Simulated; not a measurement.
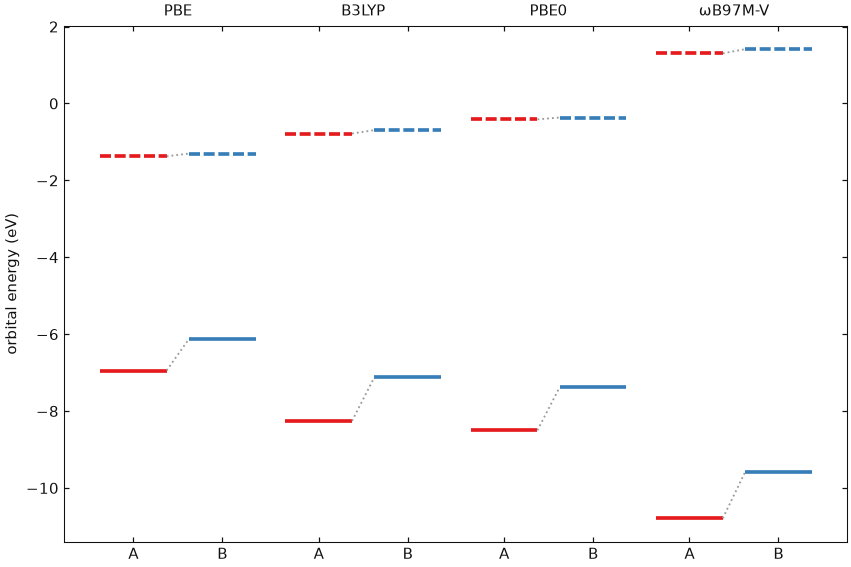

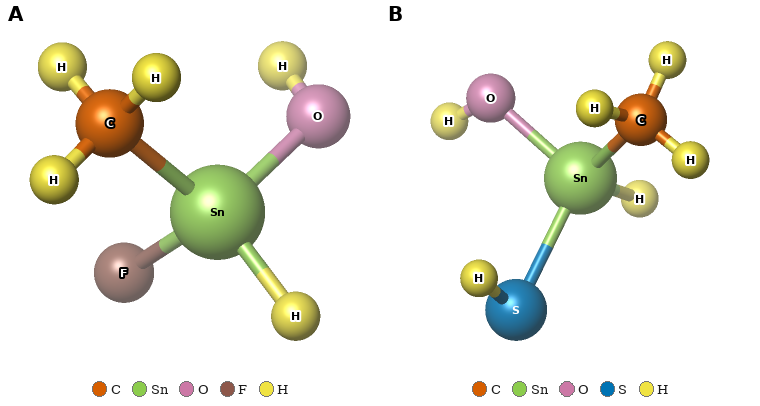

One change: A, CH₅FOSn (SMILES [CH3][Sn@H]([OH])[F]), becomes B, CH₆OSSn (SMILES [CH3][Sn@H]([OH])[SH]). F on Sn is replaced by SH. HOMO (solid) and LUMO (dashed) computed in def2-TZVPP at PBE0-D4/def2-TZVP geometries, both minima by their frequencies, gas phase. Empty levels above zero depend strongly on the basis.

What does the change do to HOMO and LUMO?

Answer. PBE: the HOMO rises by 0.82 eV, the LUMO rises by 0.07 eV, and the separation goes from 5.57 to 4.82 eV. B3LYP: the HOMO rises by 1.13 eV, the LUMO rises by 0.09 eV, and the separation goes from 7.47 to 6.43 eV. PBE0: the HOMO rises by 1.12 eV, the LUMO rises by 0.05 eV, and the separation goes from 8.09 to 7.01 eV. ωB97M-V: the HOMO rises by 1.20 eV, the LUMO rises by 0.11 eV, and the separation goes from 12.09 to 11.00 eV.

Do the functionals agree on the effect?

Answer. They agree on the direction for both levels; the HOMO shift lies between 0.82 and 1.20 eV and the LUMO shift between 0.05 and 0.11 eV, while the separations themselves differ by up to 6.5 eV between functionals.

Known limits of this run: core potentials past krypton; spin-orbit coupling is left out, and with Sn it can shift these values.
